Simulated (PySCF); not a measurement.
## Run report: HfB₃N₃H₈O₄, geometry relaxation (part 1 of 2)

- system: HfB₃N₃H₈O₄
- method: PBE0-D3(BJ)/def2-SVP geometry optimisation, gas phase (PySCF 2.14.0)

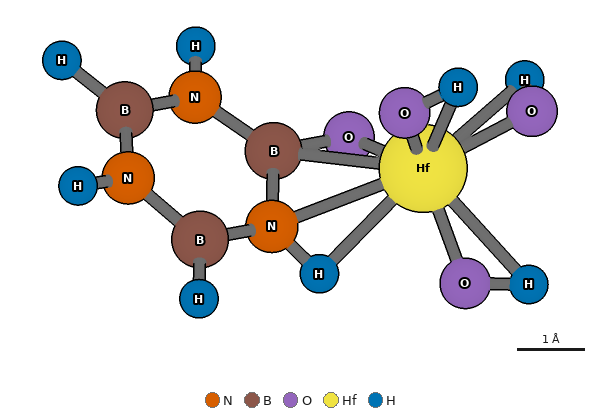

**Figure 1.** The structure as given in the input (ball-and-stick view, seen at a tilt). Sticks mark near contacts.

### Key numbers

| quantity | value |
| --- | --- |
| outcome | converged |
| total energy | −592.099050 hartree |
| dipole moment | 2.90 D |
| point group | C1 |
| hardware | 1 CPU thread, shared host |
| wall time | 43 min |
| peak memory | 1.5 GiB |

### The input
```
{"job": {"xc": "PBE0", "basis": "def2-SVP", "d3": "d3bj", "grid": 2, "kind": "geom", "shake": 0.01}, "charge": 0, "multiplicity": 1}
N      0.721132    -0.547789    -0.493589
B      0.669327    -1.945623    -0.395026
N     -0.563980    -2.585364    -0.728769
B     -1.663029    -1.901605    -1.199470
N     -1.622759    -0.504131    -1.335386
B     -0.470849     0.259863    -0.947989
O     -0.385932     1.592200    -0.856860
Hf     0.622823     1.560682     0.755105
O      0.296849     3.284025     1.492085
O     -0.021763     0.546452     2.222335
O      2.470592     1.648125     0.674511
H      1.604849    -0.039928    -0.449260
H      1.596292    -2.541313    -0.085843
H     -0.610762    -3.582719    -0.618400
H     -2.678822    -2.494252    -1.479682
H     -2.426890     0.029935    -1.637346
H     -0.296866     3.773128     0.885274
H     -0.067633     1.060526     3.037848
H      2.806500     2.385601     1.188666
```

The first line tells a small driver script what to run in PySCF; the rest is the geometry in Å.

Run as:
```bash
OMP_NUM_THREADS=1 python <driver script> task.json out
```

### The program's output
```
step   0  E = -592.02388855  max force = 0.075982
step   1  E = -592.05910374  max force = 0.029821
step   2  E = -592.06708294  max force = 0.013696
step   3  E = -592.07281812  max force = 0.010183
step   4  E = -592.07665156  max force = 0.018860
step   5  E = -592.08028745  max force = 0.016692
step   6  E = -592.08242961  max force = 0.011569
step   7  E = -592.08569691  max force = 0.007369
step   8  E = -592.08780144  max force = 0.008447
step   9  E = -592.08396723  max force = 0.054446
step  10  E = -592.09054930  max force = 0.015183
step  11  E = -592.09201959  max force = 0.022605
step  12  E = -592.09452231  max force = 0.005776
step  13  E = -592.09534034  max force = 0.006160
step  14  E = -592.09592726  max force = 0.003873
step  15  E = -592.09637976  max force = 0.002782
step  16  E = -592.09677308  max force = 0.003355
step  17  E = -592.09721083  max force = 0.004495
step  18  E = -592.09747669  max force = 0.003442
step  19  E = -592.09776155  max force = 0.002908
step  20  E = -592.09794662  max force = 0.002746
step  21  E = -592.09814111  max force = 0.002129
step  22  E = -592.09829221  max force = 0.002185
step  23  E = -592.09843438  max force = 0.002218
step  24  E = -592.09853660  max force = 0.001953
step  25  E = -592.09867887  max force = 0.001460
step  26  E = -592.09880368  max force = 0.001388
step  27  E = -592.09888601  max force = 0.001250
step  28  E = -592.09896980  max force = 0.000776
step  29  E = -592.09900307  max force = 0.000625
step  30  E = -592.09901737  max force = 0.000513
step  31  E = -592.09902569  max force = 0.000478
step  32  E = -592.09903557  max force = 0.000452
step  33  E = -592.09904273  max force = 0.000457
step  34  E = -592.09904966  max force = 0.000349
optimisation converged
```

### Trajectory as extended XYZ (Å, eV, eV/Å), 25 of the 35 frames kept, from step=0 to step=34
```
19
Properties=species:S:1:pos:R:3:forces:R:3 step=0 energy=-16109.79056
N     0.7211   -0.5478   -0.4936   -1.1040   2.1966  -0.6169
B     0.6693   -1.9456   -0.3950   -1.1607  -0.3849  -0.3033
N    -0.5640   -2.5854   -0.7288    1.9223  -0.5141   0.7796
B    -1.6630   -1.9016   -1.1995   -2.1250   0.0177  -0.6675
N    -1.6228   -0.5041   -1.3354    0.6910   1.2668   0.1664
B    -0.4708    0.2599   -0.9480   -0.2167  -2.0604  -1.3902
O    -0.3859    1.5922   -0.8569   -1.6899   0.1577  -2.6262
Hf    0.6228    1.5607    0.7551   -1.0236   0.6677   2.3692
O     0.2969    3.2840    1.4921   -0.9966   2.1926  -0.1756
O    -0.0218    0.5464    2.2223   -0.7523  -1.1123   1.9336
O     2.4706    1.6481    0.6745    3.9072   0.0433  -0.3361
H     1.6049   -0.0399   -0.4493    0.5415  -0.9126  -0.4028
H     1.5963   -2.5413   -0.0858    1.3624  -0.9449   0.4631
H    -0.6108   -3.5827   -0.6184   -0.0524  -0.3036  -0.0186
H    -2.6788   -2.4943   -1.4797   -0.0473  -0.0559  -0.0519
H    -2.4269    0.0299   -1.6374   -0.1029  -0.1454  -0.0155
H    -0.2969    3.7731    0.8853    0.3762   0.1310   0.7207
H    -0.0676    1.0605    3.0379   -0.1750  -0.3271   0.1674
H     2.8065    2.3856    1.1887    0.6458   0.0878   0.0047
19
Properties=species:S:1:pos:R:3:forces:R:3 step=1 energy=-16110.74882
N     0.7002   -0.5262   -0.5307   -0.7940   0.7873  -0.1427
B     0.6413   -1.9560   -0.4090    0.2169  -0.1176   0.1002
N    -0.5704   -2.6144   -0.7314    0.2353  -0.1460   0.1493
B    -1.7169   -1.9495   -1.2415   -0.3419   0.1586  -0.0850
N    -1.6404   -0.5404   -1.3974    0.0514   0.0021   0.0244
B    -0.4973    0.2217   -1.0210    0.2952  -0.1830  -0.7333
O    -0.4539    1.5762   -0.9702    0.4981  -0.1988   1.0009
Hf    0.6303    1.5975    0.7913   -0.0118   0.9059   1.5335
O     0.2914    3.4083    1.5729    0.1867  -1.1035  -0.6342
O    -0.0578    0.5255    2.3491    0.4730   0.5011  -1.1538
O     2.6419    1.6811    0.6772   -1.2886  -0.3651  -0.1448
H     1.6093   -0.0531   -0.4959    0.1857  -0.7219  -0.4833
H     1.6097   -2.5674   -0.0751    0.2720  -0.1745   0.1167
H    -0.6104   -3.6162   -0.6042    0.0210  -0.0400  -0.0272
H    -2.7226   -2.5541   -1.5185   -0.0331  -0.0486  -0.0330
H    -2.4467   -0.0182   -1.7154   -0.0295  -0.0189   0.0017
H    -0.2924    3.9069    0.9979   -0.2542   0.5888   0.0177
H    -0.0917    1.0521    3.1501   -0.1525  -0.0126   0.4164
H     2.9546    2.4236    1.1985    0.4702   0.1864   0.0765
19
Properties=species:S:1:pos:R:3:forces:R:3 step=3 energy=-16111.12201
N     0.6671   -0.5371   -0.5646    0.1763  -0.2397   0.0140
B     0.6446   -1.9730   -0.4087    0.1025  -0.0766   0.0369
N    -0.5634   -2.6541   -0.7164   -0.0366   0.3618  -0.0623
B    -1.7025   -1.9552   -1.2451   -0.0748  -0.1630  -0.0272
N    -1.6336   -0.5426   -1.4146    0.0553   0.0305  -0.0191
B    -0.4883    0.2292   -1.0414   -0.0084  -0.2215  -0.0906
O    -0.4326    1.5767   -0.8848   -0.1468  -0.1144  -0.1212
Hf    0.6141    1.6629    0.8400   -0.3090   0.3359   0.2285
O     0.2735    3.4467    1.5524   -0.3248   0.2951  -0.4471
O    -0.0477    0.5910    2.3283   -0.0606   0.0204   0.5236
O     2.5661    1.6647    0.6806    0.3887   0.2507   0.1716
H     1.6041   -0.1392   -0.5848    0.1347  -0.0387  -0.1826
H     1.6433   -2.5670   -0.0614   -0.0997   0.0744  -0.0238
H    -0.6052   -3.6593   -0.6052   -0.0250   0.0768  -0.0131
H    -2.7057   -2.5633   -1.5397   -0.0105   0.0127   0.0059
H    -2.4555   -0.0375   -1.7231   -0.0047  -0.0530   0.0153
H    -0.3035    4.0515    1.0635    0.1790   0.0828   0.3337
H    -0.1154    1.0295    3.1881   -0.1129  -0.3093  -0.0783
H     3.0188    2.3732    1.1632    0.1772  -0.3249  -0.2642
19
Properties=species:S:1:pos:R:3:forces:R:3 step=4 energy=-16111.22632
N     0.6673   -0.5530   -0.5870    0.9698  -0.7481   0.1035
B     0.6684   -1.9854   -0.4095   -0.5176   0.2861  -0.1717
N    -0.5617   -2.6232   -0.7252   -0.2612  -0.6934  -0.0395
B    -1.7323   -1.9829   -1.2722    0.8367   0.2373   0.2460
N    -1.6233   -0.5734   -1.4323   -0.4369   0.3486  -0.2723
B    -0.4762    0.2049   -1.0559   -0.2315  -0.1933   0.3843
O    -0.4308    1.5449   -0.8273   -0.3044   0.0564  -0.4136
Hf    0.6014    1.7281    0.8872   -0.4064   0.1294   0.0840
O     0.2251    3.5338    1.5148   -0.2399   0.2338  -0.3610
O    -0.0487    0.6289    2.3668   -0.0151   0.1025   0.3705
O     2.5475    1.6661    0.6851    0.4232   0.2859   0.1665
H     1.6179   -0.2064   -0.6556    0.1339   0.4671  -0.0024
H     1.6651   -2.5829   -0.0450   -0.2411   0.1059  -0.0968
H    -0.6072   -3.6267   -0.6147    0.0100  -0.1167   0.0511
H    -2.7308   -2.6032   -1.5667    0.0947   0.0631   0.0435
H    -2.4510   -0.0737   -1.7329    0.0070   0.1124  -0.0021
H    -0.3275    4.2264    1.1271    0.2357  -0.1277   0.2713
H    -0.1573    0.9606    3.2668   -0.0723  -0.2313  -0.1221
H     3.1325    2.3140    1.1031    0.0152  -0.3181  -0.2394
19
Properties=species:S:1:pos:R:3:forces:R:3 step=6 energy=-16111.38355
N     0.6954   -0.5740   -0.5978    0.2615  -0.5949  -0.2056
B     0.6558   -2.0049   -0.4450    0.0247  -0.0154   0.0568
N    -0.5568   -2.6863   -0.7383   -0.1003   0.2672  -0.0848
B    -1.6897   -1.9864   -1.2686   -0.0441  -0.1225   0.0049
N    -1.6123   -0.5746   -1.4285   -0.0166   0.0961  -0.0665
B    -0.4687    0.1928   -1.0323    0.1183  -0.0892   0.4113
O    -0.4465    1.5315   -0.7882   -0.0668   0.0633  -0.0962
Hf    0.5772    1.7994    0.9295   -0.1556  -0.0736  -0.0639
O     0.1608    3.6214    1.4482    0.0381  -0.0898  -0.1502
O    -0.0755    0.6885    2.4077    0.0958   0.2321  -0.0595
O     2.5314    1.6711    0.6940   -0.2403   0.1141   0.0643
H     1.6479   -0.2281   -0.6888   -0.0791   0.3624   0.1630
H     1.6450   -2.5989   -0.0897    0.0446  -0.0471  -0.0270
H    -0.6126   -3.6902   -0.6294    0.0394   0.0430   0.0225
H    -2.6976   -2.5878   -1.5604   -0.0253   0.0069  -0.0132
H    -2.4452   -0.0773   -1.7174    0.0079   0.0335   0.0231
H    -0.3402    4.3912    1.1723    0.0656   0.0113   0.1000
H    -0.2348    0.8893    3.3329   -0.0647  -0.1188  -0.0048
H     3.2448    2.2205    1.0265    0.0969  -0.0786  -0.0742
19
Properties=species:S:1:pos:R:3:forces:R:3 step=7 energy=-16111.47246
N     0.7561   -0.6158   -0.6021   -0.3711  -0.0050  -0.3600
B     0.6878   -2.0408   -0.4806    0.0149   0.0464  -0.0390
N    -0.5493   -2.6860   -0.7640    0.1237  -0.1295   0.1111
B    -1.6875   -1.9875   -1.2545   -0.2017   0.1416  -0.0929
N    -1.5895   -0.5759   -1.3935   -0.0967  -0.0573  -0.0128
B    -0.4363    0.1608   -0.9821    0.3789  -0.1441   0.1149
O    -0.4483    1.5040   -0.7601    0.2067  -0.0047   0.1592
Hf    0.5449    1.8565    0.9552   -0.0196  -0.1022  -0.1454
O     0.0860    3.6811    1.3607    0.0260   0.1270  -0.0443
O    -0.1181    0.7655    2.4322    0.0614   0.1995   0.0217
O     2.4899    1.6812    0.7034   -0.2335   0.1525   0.0705
H     1.6926   -0.2236   -0.6797   -0.1346   0.1777   0.2622
H     1.6613   -2.6733   -0.1667    0.1444  -0.1062   0.0210
H    -0.6115   -3.6884   -0.6514    0.0299  -0.0192  -0.0065
H    -2.7110   -2.5696   -1.5308   -0.0075  -0.0288  -0.0114
H    -2.4106   -0.0469   -1.6594    0.0126   0.0080   0.0310
H    -0.3544    4.5159    1.1944    0.0966  -0.0902   0.0830
H    -0.3362    0.8275    3.3645   -0.0270  -0.0963  -0.1084
H     3.3125    2.1122    0.9411   -0.0035  -0.0693  -0.0539
19
Properties=species:S:1:pos:R:3:forces:R:3 step=8 energy=-16111.52972
N     0.7916   -0.6516   -0.6088   -0.4344  -0.0420  -0.3400
B     0.7080   -2.0740   -0.5253    0.1124  -0.1139  -0.0646
N    -0.5418   -2.7088   -0.7935    0.2034  -0.1622   0.1482
B    -1.6876   -1.9973   -1.2439   -0.1187   0.2697  -0.0876
N    -1.5610   -0.5845   -1.3504   -0.2095  -0.1309   0.0355
B    -0.3951    0.1307   -0.9321    0.0169  -0.1232  -0.1600
O    -0.4291    1.4758   -0.7173    0.3166   0.0548   0.2353
Hf    0.5161    1.9317    0.9859    0.0017   0.0925  -0.0444
O     0.0269    3.7706    1.2822    0.0139   0.2166  -0.0029
O    -0.1698    0.8552    2.4560    0.0492   0.2020   0.0967
O     2.4478    1.7021    0.7215   -0.0497   0.2245   0.1057
H     1.7096   -0.2243   -0.6626    0.0376   0.0903   0.3316
H     1.6818   -2.7326   -0.2574    0.1050  -0.0611   0.0252
H    -0.5998   -3.7130   -0.6950    0.0242  -0.0156  -0.0253
H    -2.7248   -2.5603   -1.5138    0.0231  -0.0176  -0.0013
H    -2.3723   -0.0273   -1.5840   -0.0341   0.0056   0.0053
H    -0.3335    4.6602    1.2367    0.1631  -0.3319   0.0513
H    -0.4451    0.7598    3.3710    0.0391  -0.0517  -0.2578
H     3.3564    1.9846    0.8572   -0.2598  -0.1059  -0.0509
19
Properties=species:S:1:pos:R:3:forces:R:3 step=10 energy=-16111.60450
N     0.8264   -0.7557   -0.6016    0.0285   0.5321  -0.0052
B     0.7893   -2.1723   -0.6326   -0.2863  -0.1022  -0.1254
N    -0.4871   -2.7627   -0.8994    0.4456  -0.2451   0.1491
B    -1.6462   -2.0036   -1.2207   -0.4284   0.1890  -0.1915
N    -1.5384   -0.5861   -1.2306    0.1605  -0.4004   0.2899
B    -0.3372    0.0690   -0.7971   -0.7808  -0.0177  -0.6435
O    -0.3940    1.4217   -0.5883    0.4800  -0.1283   0.2055
Hf    0.4490    2.1242    1.0473    0.0857  -0.3907  -0.3714
O    -0.0626    3.9631    1.0926    0.0308   0.4997   0.1531
O    -0.2628    1.1022    2.5071    0.0313   0.0997   0.1030
O     2.3302    1.7649    0.7684   -0.0118   0.0877   0.0751
H     1.6909   -0.2480   -0.4917    0.3574  -0.0679   0.2441
H     1.7700   -2.8612   -0.4580    0.0099   0.0771   0.0264
H    -0.5422   -3.7713   -0.8761   -0.1084  -0.0243  -0.0833
H    -2.6980   -2.5454   -1.4813    0.0075  -0.0530   0.0125
H    -2.3439    0.0076   -1.3743   -0.0680  -0.0858  -0.0500
H    -0.1910    4.8785    1.3174   -0.0637   0.1895  -0.0082
H    -0.6464    0.6900    3.2711   -0.0975  -0.1704   0.1945
H     3.2723    1.6822    0.6743    0.2074   0.0109   0.0253
19
Properties=species:S:1:pos:R:3:forces:R:3 step=11 energy=-16111.64450
N     0.7702   -0.6997   -0.5665   -0.3380  -0.1539  -0.2330
B     0.7233   -2.1246   -0.5986    0.1677  -0.0729   0.0321
N    -0.5079   -2.7723   -0.9209   -0.0203  -0.0945   0.0028
B    -1.6921   -2.0586   -1.2824    0.2989   0.1670   0.0252
N    -1.5837   -0.6419   -1.2705   -0.1880   0.1860   0.0585
B    -0.4139    0.0834   -0.8521   -0.0240  -0.2003  -0.0931
O    -0.4305    1.4342   -0.6361    0.0662  -0.0769   0.1419
Hf    0.4903    2.0489    1.0111   -0.2016   0.5712   0.1695
O     0.0475    3.9314    1.1866    0.2943  -0.9314  -0.0701
O    -0.1878    1.0434    2.5240    0.3792   0.4323  -0.8873
O     2.3971    1.7547    0.7480   -1.1624  -0.0668  -0.0094
H     1.6582   -0.2304   -0.4255    0.0346  -0.0273   0.1076
H     1.7138   -2.7754   -0.3606    0.0476  -0.0439   0.0123
H    -0.5350   -3.7822   -0.9187    0.0478  -0.0326  -0.0055
H    -2.7188   -2.6284   -1.5810    0.0351   0.0327   0.0200
H    -2.4076   -0.0874   -1.4572   -0.0775   0.0663  -0.0427
H    -0.1747    4.8476    1.2655   -0.0958   0.4278   0.0472
H    -0.4988    0.7982    3.3778   -0.2624  -0.2739   0.6835
H     3.3290    1.8561    0.7835    0.9987   0.0913   0.0404
19
Properties=species:S:1:pos:R:3:forces:R:3 step=13 energy=-16111.73487
N     0.7705   -0.7864   -0.5515    0.1685   0.1034   0.1005
B     0.7764   -2.2010   -0.6917   -0.1459   0.0667  -0.0533
N    -0.4643   -2.8137   -1.0449    0.0173  -0.2857  -0.0336
B    -1.6721   -2.0858   -1.2866    0.1765   0.0696   0.0105
N    -1.6020   -0.6746   -1.1509   -0.0809   0.0738   0.0712
B    -0.4086    0.0167   -0.7427   -0.2446   0.0203  -0.2500
O    -0.4158    1.3703   -0.5221    0.0536  -0.1247   0.1627
Hf    0.4483    2.1964    1.0480   -0.0031  -0.0718  -0.1785
O     0.0268    4.0774    1.0384    0.0211   0.2948   0.1006
O    -0.2334    1.2801    2.5933   -0.1126  -0.0551   0.2852
O     2.3305    1.8153    0.8221    0.3168  -0.0475  -0.0140
H     1.6264   -0.3043   -0.2997    0.0444  -0.0262  -0.0151
H     1.7838   -2.8563   -0.5267   -0.0551   0.0345   0.0095
H    -0.4826   -3.8190   -1.1451   -0.0221  -0.0445  -0.0126
H    -2.7001   -2.6494   -1.5922    0.0285   0.0067   0.0081
H    -2.4343   -0.1141   -1.2824    0.0061  -0.0037  -0.0234
H    -0.0503    5.0080    1.2474   -0.0186  -0.1327  -0.0694
H    -0.5992    0.8440    3.3625    0.0933   0.0577  -0.1538
H     3.2784    1.6933    0.7513   -0.2433   0.0646   0.0552
19
Properties=species:S:1:pos:R:3:forces:R:3 step=14 energy=-16111.75084
N     0.7541   -0.8052   -0.5421   -0.0236  -0.0153   0.0810
B     0.7677   -2.2159   -0.7216    0.0806  -0.0470  -0.0119
N    -0.4532   -2.8500   -1.1017    0.0039   0.1797   0.0111
B    -1.6547   -2.1013   -1.3055   -0.1991  -0.1470  -0.0797
N    -1.6249   -0.6935   -1.1204    0.1519  -0.0596   0.0430
B    -0.4324   -0.0035   -0.7156   -0.0317   0.1071  -0.1537
O    -0.4282    1.3470   -0.4819   -0.0074  -0.0688   0.1597
Hf    0.4439    2.2235    1.0558    0.0399  -0.1103  -0.1110
O     0.0428    4.1091    1.0096    0.0086   0.1988   0.0573
O    -0.2189    1.3523    2.6356   -0.0665   0.0136   0.1319
O     2.3266    1.8363    0.8509    0.0703  -0.0358  -0.0231
H     1.6077   -0.3357   -0.2599    0.0083  -0.0007  -0.0587
H     1.7829   -2.8579   -0.5628   -0.0037   0.0060   0.0122
H    -0.4662   -3.8511   -1.2416   -0.0196   0.0305   0.0064
H    -2.6782   -2.6623   -1.6268   -0.0276  -0.0122  -0.0159
H    -2.4668   -0.1459   -1.2478    0.0325  -0.0406  -0.0075
H    -0.0195    5.0410    1.2097   -0.0292  -0.0365  -0.0484
H    -0.5738    0.9083    3.4021    0.0382   0.0006  -0.0287
H     3.2695    1.7019    0.7903   -0.0259   0.0374   0.0361
19
Properties=species:S:1:pos:R:3:forces:R:3 step=16 energy=-16111.77385
N     0.7480   -0.8573   -0.5392   -0.0959  -0.1632  -0.0257
B     0.7563   -2.2573   -0.7950    0.0822  -0.0087   0.0218
N    -0.4625   -2.8761   -1.2094   -0.0742   0.0147  -0.0224
B    -1.6791   -2.1409   -1.3633    0.1289   0.0377   0.0545
N    -1.6364   -0.7492   -1.0752   -0.1070   0.0997  -0.1142
B    -0.4457   -0.0551   -0.6701    0.1725  -0.0338   0.0196
O    -0.4296    1.2833   -0.3831   -0.1078  -0.0402   0.0791
Hf    0.4470    2.2534    1.0940    0.0023   0.1123   0.0529
O     0.0410    4.1419    0.9744    0.0265  -0.1292  -0.0045
O    -0.1759    1.4771    2.7408   -0.0351   0.0456  -0.0241
O     2.3386    1.9013    0.9291    0.0104  -0.0530  -0.0651
H     1.6127   -0.4102   -0.2556   -0.0426   0.0390  -0.0333
H     1.7712   -2.9042   -0.6622    0.0084  -0.0228  -0.0169
H    -0.4696   -3.8669   -1.4087    0.0405  -0.0061   0.0222
H    -2.7020   -2.6839   -1.7181    0.0108   0.0131   0.0016
H    -2.4805   -0.2029   -1.1876   -0.0050   0.0389   0.0298
H    -0.0551    5.0823    1.0965   -0.0269   0.0488  -0.0141
H    -0.4882    1.0511    3.5345    0.0145  -0.0118   0.0172
H     3.2882    1.8109    0.9246   -0.0025   0.0190   0.0216
19
Properties=species:S:1:pos:R:3:forces:R:3 step=17 energy=-16111.78577
N     0.7510   -0.9184   -0.5444   -0.0038  -0.1190  -0.0466
B     0.7643   -2.3032   -0.8668   -0.0783   0.0524   0.0098
N    -0.4676   -2.8884   -1.2930   -0.0186  -0.1144  -0.0228
B    -1.6859   -2.1486   -1.3923    0.0674   0.0832   0.0634
N    -1.6465   -0.7737   -1.0284   -0.0093   0.0363  -0.1567
B    -0.4410   -0.1076   -0.6199    0.1496  -0.0199   0.0739
O    -0.4091    1.2167   -0.2805   -0.0988   0.0120   0.0551
Hf    0.4518    2.2805    1.1360   -0.0432   0.1921   0.0688
O     0.0083    4.1560    0.9155    0.0629  -0.2311   0.0049
O    -0.1522    1.5940    2.8301   -0.0179   0.0492  -0.1125
O     2.3486    1.9492    1.0000   -0.0784  -0.0327  -0.0760
H     1.6209   -0.4787   -0.2686   -0.0257   0.0631   0.0145
H     1.7782   -2.9595   -0.7794   -0.0036  -0.0060  -0.0247
H    -0.4815   -3.8686   -1.5385    0.0200  -0.0243   0.0056
H    -2.7122   -2.6718   -1.7667    0.0172  -0.0029   0.0072
H    -2.4883   -0.2192   -1.1152    0.0074   0.0287   0.0549
H    -0.1177    5.0984    0.9806   -0.0249   0.0481  -0.0096
H    -0.4402    1.1671    3.6312   -0.0073  -0.0245   0.0725
H     3.2975    1.8729    1.0268    0.0856   0.0097   0.0185
```

Hardware used: one thread of Intel Xeon Platinum 8175M. The machine was shared with other jobs.
